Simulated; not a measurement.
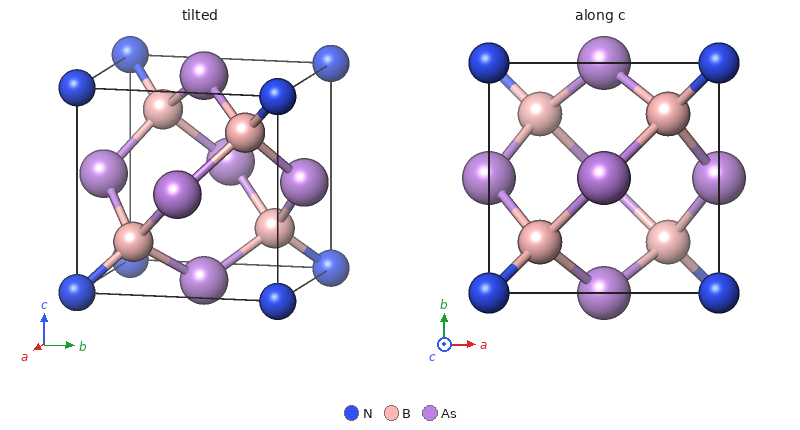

Ball-and-stick representation of a periodic structure, projected slightly off an axis and along the c axis. The lines enclose the conventional unit cell; boundary atoms appear with their images.

B$_{4}$As$_{3}$N, space group P-43m (No. 215), a = 4.515 Å, b = 4.515 Å, c = 4.515 Å, α = 90.00°, β = 90.00°, γ = 90.00°. It goes back to a structure type filled with these elements by a generator (whether the compound takes this form wasn't checked). Earlier steps of the study, as a rule a relaxation of our own, may have changed the cell and positions, so they can lie some per cent off the listed ones. The program was used for an electronic-structure calculation on it.

This one geometry was computed with an electronic-structure code (DFT, plane waves, PAW) at five levels of theory: PBE with spin-orbit coupling, r2SCAN, HSE06, PBE0 and PBE. It was relaxed beforehand with r2SCAN.

Q: Which level gives the highest pressure at this volume, and what does that say about its equilibrium volume?

A: Highest: PBE with spin-orbit coupling (2.2 GPa) and PBE (2.2 GPa), which points to the largest equilibrium volume. Lowest, with the smallest volume: HSE06 (-1.7 GPa) and PBE0 (-1.8 GPa). Levels within 0.5 GPa of each other can't be told apart.

Q: How does the band gap change with the level of theory?

A: PBE with spin-orbit coupling: a gap of 0.17 eV, indirect; PBE: a gap of 0.24 eV, indirect; r2SCAN: a gap of 0.30 eV, indirect; HSE06: a gap of 0.96 eV, indirect; PBE0: a gap of 1.65 eV, indirect.

Q: Collect the results in a table.

A:
| level | cutoff (eV) | k-mesh of the run's cell | gap (eV) | pressure (GPa) |
| --- | --- | --- | --- | --- |
| PBE with spin-orbit coupling | 420 | 6×6×6 | 0.17 | 2.2 |
| r2SCAN | 500 | 6×6×6 | 0.30 | 0.0 |
| HSE06 | 420 | 4×4×4 | 0.96 | -1.7 |
| PBE0 | 420 | 4×4×4 | 1.65 | -1.8 |
| PBE | 420 | 6×6×6 | 0.24 | 2.2 |

Gaps are taken on the k-mesh, the band path or extra points of each run.

Cost: 5 timed runs behind this (inputs of 8 atoms) took 4.9 to 46 s of wall time each (median 14 s), on 4 threads of Arm Neoverse V1. For example: PBE band structure, 4.9 s; r2SCAN single point, 5.5 s; HSE06 single point, 46 s; PBE0 single point, 46 s. Launch command: `dft run input.yaml --threads 4 --pin off --max-ram 6451MiB --backend cpu --events-out ev --progress --plain --runs-dir out`. This isn't a like-for-like benchmark. The hosts were shared with other jobs. The program was a development build.
